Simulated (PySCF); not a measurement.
## SiH4S: geometry relaxation

System: SiH4S (sulfanylsilane).
Method: PBE0-D3(BJ)/def2-SVP geometry optimisation, gas phase (PySCF 2.14.0).

It belongs to a series of runs on one base structure; here: H on Si replaced by SH.

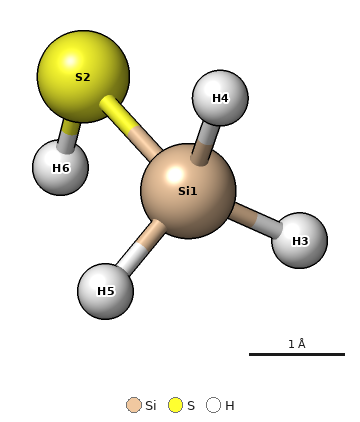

Fig. 1: The structure as given in the input (ball-and-stick view, seen at a tilt; atoms are numbered from 1 in the order of the input).

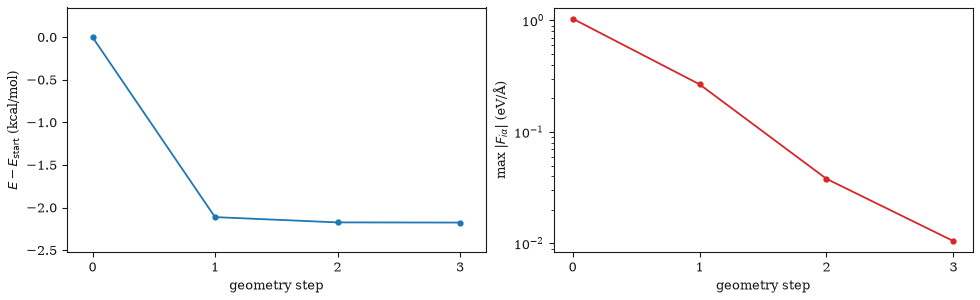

Fig. 2: Progress of the relaxation, step by step (steps are counted from 0).

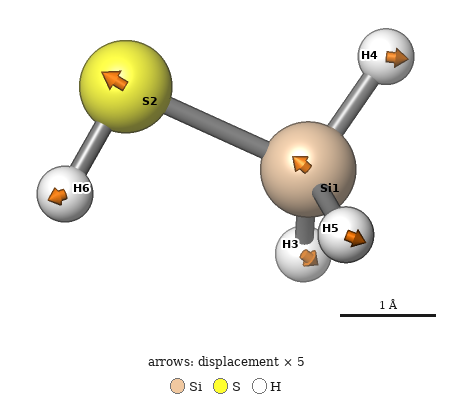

Fig. 3: The starting structure with the displacements as orange arrows, magnified 5 times (ball-and-stick view, seen at a tilt). The two geometries are laid on each other by the best rigid fit. The energy falls by 2.18 kcal/mol in 3 geometry steps. Largest force component: 1 eV/Å at the start, 0.011 eV/Å at the end. The atom that moves furthest after the best rigid fit is S2 (0.061 Å). By element the largest moves are S 0.061 Å, H 0.049 Å, Si 0.046 Å. Distances before and after: Si1–H3 1.440 → 1.494 Å, Si1–H5 1.457 → 1.494 Å, S2–H6 1.317 → 1.351 Å, Si1–H4 1.467 → 1.490 Å. Among the angles that change: H3–Si1–H5 112.3° → 108.5°, S2–Si1–H4 101.4° → 104.9°, H3–Si1–H4 112.2° → 109.7°. (Atoms are counted from 1 in the order of the input.)

The input and output of the run follow.

**Input**
```
{"job": {"xc": "PBE0", "basis": "def2-SVP", "d3": "d3bj", "grid": 1, "shake": 0.01, "kind": "geom"}, "charge": 0, "multiplicity": 1}
Si    -0.559660    -0.035010     0.016400
S      1.388820     0.800010    -0.207970
H     -0.704780    -0.563530     1.348240
H     -1.406430     1.141400    -0.208570
H     -0.745710    -1.056370    -1.005810
H      2.051930    -0.316520     0.013050
```

The first line tells a small driver script what to run in PySCF; the rest is the geometry in Å.

Command:
```bash
OMP_NUM_THREADS=1 python <driver script> task.json out
```

**The program's output**
```
step   0  E = -689.61833276  max force = 0.020202
step   1  E = -689.62169794  max force = 0.005203
step   2  E = -689.62179688  max force = 0.000739
step   3  E = -689.62179989  max force = 0.000204
optimisation converged
```

**Trajectory as extended XYZ (Å, eV, eV/Å), 4 frames, from step=0 to step=3**
```
6
Properties=species:S:1:pos:R:3:forces:R:3 step=0 energy=-18765.47066
Si   -0.5597   -0.0350    0.0164    0.6825   0.6056  -0.4657
S     1.3888    0.8000   -0.2080   -0.0594   1.0388  -0.1870
H    -0.7048   -0.5635    1.3482   -0.3172  -0.4748   0.9192
H    -1.4064    1.1414   -0.2086   -0.4451   0.2232  -0.0440
H    -0.7457   -1.0564   -1.0058   -0.3310  -0.5493  -0.3859
H     2.0519   -0.3165    0.0131    0.4702  -0.8435   0.1635
6
Properties=species:S:1:pos:R:3:forces:R:3 step=1 energy=-18765.56223
Si   -0.4910   -0.1175   -0.0004   -0.0614  -0.0696   0.0936
S     1.4696    0.7384   -0.1969    0.1302  -0.2675   0.0445
H    -0.7275   -0.6914    1.3632    0.0460   0.0315  -0.0650
H    -1.4272    1.0169   -0.2239   -0.0131   0.0479  -0.0144
H    -0.7602   -1.1881   -1.0075    0.0482   0.0128  -0.0114
H     2.1366   -0.4276    0.0333   -0.1501   0.2449  -0.0472
6
Properties=species:S:1:pos:R:3:forces:R:3 step=2 energy=-18765.56492
Si   -0.4936   -0.1176    0.0015   -0.0380  -0.0053   0.0155
S     1.4681    0.7327   -0.1953    0.0247  -0.0161   0.0022
H    -0.7211   -0.6909    1.3624    0.0083   0.0041  -0.0079
H    -1.4277    1.0213   -0.2249    0.0052  -0.0029  -0.0015
H    -0.7492   -1.1870   -1.0096    0.0123   0.0042  -0.0056
H     2.1238   -0.4276    0.0338   -0.0124   0.0160  -0.0027
6
Properties=species:S:1:pos:R:3:forces:R:3 step=3 energy=-18765.56501
Si   -0.4948   -0.1171    0.0017   -0.0105  -0.0024   0.0012
S     1.4683    0.7318   -0.1936    0.0067   0.0083   0.0004
H    -0.7209   -0.6909    1.3620   -0.0002  -0.0005  -0.0001
H    -1.4283    1.0217   -0.2258    0.0004  -0.0010  -0.0004
H    -0.7454   -1.1857   -1.0113    0.0026   0.0016  -0.0025
H     2.1212   -0.4290    0.0349    0.0010  -0.0060   0.0015
```

**Results in brief**

| quantity | value |
| --- | --- |
| outcome | converged |
| total energy | −689.621800 hartree |
| dipole moment | 1.21 D |
| point group | Cs |
| hardware | 1 CPU thread, shared host |
| wall time | 3.5 s |
| peak memory | 0.27 GiB |

Hardware: one thread of Arm Neoverse V1. The machine was shared with other jobs.
